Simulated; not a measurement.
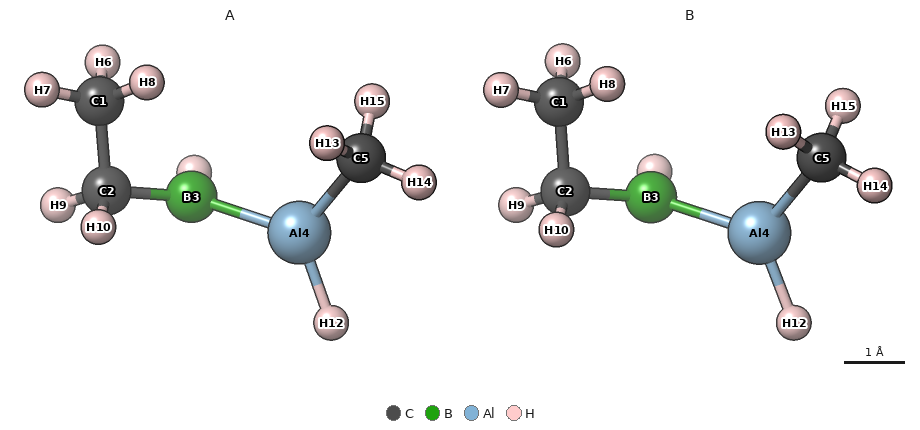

Two geometries of C3H10AlB, drawn at one scale. One is the start of a relaxation, the other its converged end. A ball-and-stick model, seen at a tilt.

Theory: RKS PBE0-D4/def2-TZVP. (force threshold 0.005 eV/Å; at most 150 steps)

Q: Which of the two is the end point?

A: Structure A is the relaxed one. The start comes from PBE-D4/def2-SVP. The energy falls by 4.69 kJ/mol in 19 accepted moves (22 points after the start). The largest force component goes from 0.53 to 0.0044 eV/Å. The line search rejected the trial steps at points 15, 16, 19 of the run, counted from 0. The forces were under the threshold at step 7 (counted from 0), but the run went on from there. The largest move after the best rigid fit is that of an H atom, 0.22 Å. By element the largest moves are H 0.22 Å, C 0.03 Å, Al 0.01 Å, B 0.01 Å. Near-neighbour distances that change, for instance: B–H 1.229 → 1.208 Å, C–H 1.110 → 1.092 Å, Al–C 1.981 → 1.964 Å, Al–H 1.617 → 1.601 Å. Cost: 93 s on 4 threads of Arm Neoverse V1 (shared host).
